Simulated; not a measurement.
# Ligand exchange: Sn(CH3)Br + CHBrF2 → Sn(CH3)F + CHBr2F

Species: Sn(CH3)Br, singlet; CHBrF2 (bromodifluoromethane) `FC(F)Br`, singlet; Sn(CH3)F, singlet; CHBr2F (dibromofluoromethane) `FC(Br)Br`, singlet. The partners trade Br for F: Sn–Br and C–F bonds give way to Sn–F and C–Br.

Shapes, held fixed at every level: PBE0-D4/def2-TZVP. Programs: an electronic-structure code. The zero-point and thermal change to 298 K, harmonic and unscaled (PBE0-D4/def2-TZVP), is -4.1 kJ/mol.

```json
{"level": "HF/def2-TZVPP", "kind": "Hartree–Fock", "ΔH(298 K) (kJ/mol)": "+92.5", "less CCSD(T)/def2-TZVPP": "+30.8"}
{"level": "SPW92/def2-TZVPP", "kind": "LDA", "ΔH(298 K) (kJ/mol)": "+67.7", "less CCSD(T)/def2-TZVPP": "+6.0"}
{"level": "B3LYP-D4/def2-TZVPP", "kind": "global hybrid", "ΔH(298 K) (kJ/mol)": "+62.1", "less CCSD(T)/def2-TZVPP": "+0.4"}
{"level": "BHLYP-D4/def2-TZVPP", "kind": "global hybrid", "ΔH(298 K) (kJ/mol)": "+75.4", "less CCSD(T)/def2-TZVPP": "+13.7"}
{"level": "r2SCAN0-D4/def2-TZVPP", "kind": "global hybrid", "ΔH(298 K) (kJ/mol)": "+74.8", "less CCSD(T)/def2-TZVPP": "+13.1"}
{"level": "MP2/def2-TZVPP", "kind": "perturbation theory", "ΔH(298 K) (kJ/mol)": "+57.3", "less CCSD(T)/def2-TZVPP": "-4.4"}
{"level": "CCSD(T)/def2-SVP", "kind": "coupled cluster or CI", "ΔH(298 K) (kJ/mol)": "+88.0", "less CCSD(T)/def2-TZVPP": "+26.3"}
{"level": "CCSD(T)/def2-TZVPP", "kind": "coupled cluster or CI", "ΔH(298 K) (kJ/mol)": "+61.7", "less CCSD(T)/def2-TZVPP": "0.0"}
```

The highest level, CCSD(T)/def2-TZVPP, gives ΔH(298 K) = +61.7 kJ/mol; the levels span +57.3 to +92.5. The column of differences is taken from that level and isn't an error. No measured value is set beside it here. For atoms past krypton def2 sets carry core potentials with scalar relativity. Relativity is left out for Br unless named. Correlated rows may include outer-core shells of Br, Sn, which these sets cover unevenly.

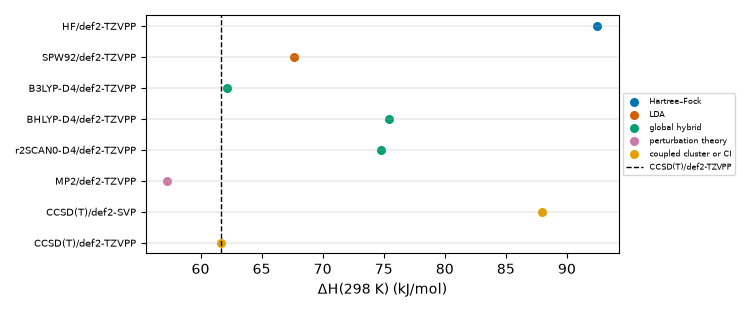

The values of the table, level by level.

Run times: 28 timed runs behind this (inputs of 5 to 6 atoms) needed 0.6 to 59 s of wall time each (median 2.6 s), on 2 to 4 threads of Arm Neoverse V1 (where recorded). For example: BHLYP-D4/def2-TZVPP single point (4 runs), 1.3 to 2.1 s each; CCSD(T)/def2-SVP single point (4 runs), 1.4 to 4.5 s each; r2SCAN0-D4/def2-TZVPP single point (4 runs), 2.3 to 3.7 s each; PBE0-D4/def2-TZVP vibrational analysis (4 runs), 22 to 59 s each. This isn't a like-for-like benchmark. Some hosts were shared, so the times are rough. The program was a development build.
